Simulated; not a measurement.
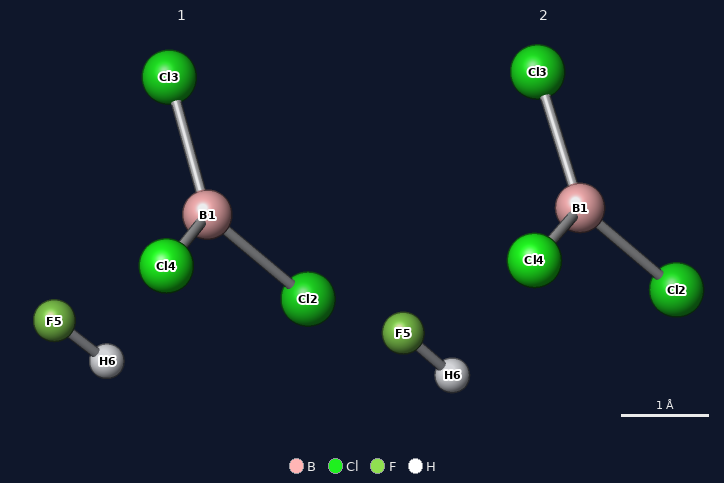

Two geometries of BHCl₃F, drawn at one scale. One is the start of a relaxation, the other its converged end. Style: ball-and-stick. Shown from a free direction.

Computed with RHF/def2-SVP. Set-up: no spin polarisation; force threshold 0.03 eV/Å; at most 50 steps.

Which one is relaxed?

Structure 2 is the relaxed one. The run was meant to prepare an end point of a later path (reaction) calculation, from a guessed geometry; whether the relaxed structure still is that end point isn't judged here. The largest move after the best rigid fit is that of H6, 0.30 Å. Largest moves by element: H 0.30 Å, F 0.26 Å, Cl 0.17 Å, B 0.17 Å. Some distances before and after: B1–Cl2 1.824 → 1.761 Å, F5–H6 0.910 → 0.903 Å. After 6 accepted moves (7 points after the start) the energy has fallen by 8.62 kJ/mol. The largest force component goes from 1 to 0.028 eV/Å. The line search rejected the trial step at point 2 of the run, counted from 0.

Limits of the set-up: the start holds two separate molecules, 2.5 Å apart at their closest, whose relative position is a soft coordinate and is computed without a dispersion correction; Hartree-Fock leaves out electron correlation.

Timing: the run behind this (6 atoms in its input) needed 11 s of wall time on one thread of Arm Neoverse V2, with a peak memory of 0.17 GiB. Launch command: `dft run input.yaml --threads 1 --pin off --max-ram 2048MiB --backend cpu --events-out ev --progress --plain --runs-dir out`. The host was shared with other jobs. The program was a development build.
